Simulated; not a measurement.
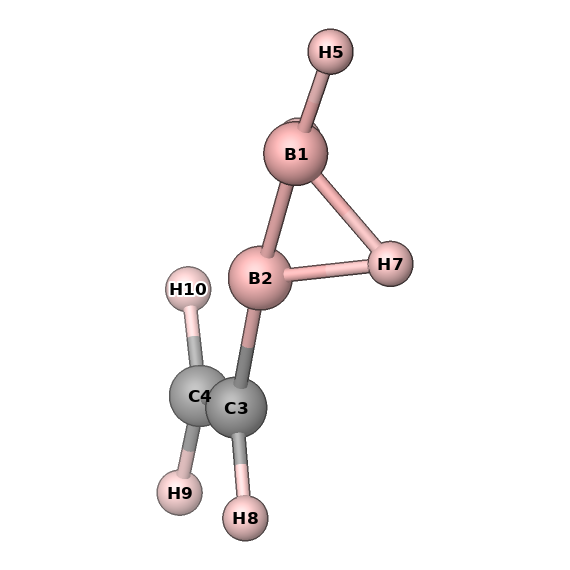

C4 lies behind C3. The molecule seen a little off the C3–C4 bond, C3 in front. Depth is shown by fading: the farther an atom, the more it takes the colour of the background. Computed geometry: PBE0-D4/def2-TZVP optimisation. No frequency run is at hand to confirm it as a minimum.

Question: What is the torsion angle B2–C3–C4–H9? The sign is positive where the front bond must turn clockwise to cover the back bond.

Answer: −177°, antiperiplanar (anti).

Timing: the PBE0-D4/def2-TZVP run behind this (10 atoms in its input) took 20 s of wall time on 2 threads of Intel Xeon 6975P-C. The host was shared, and the program was a development build.
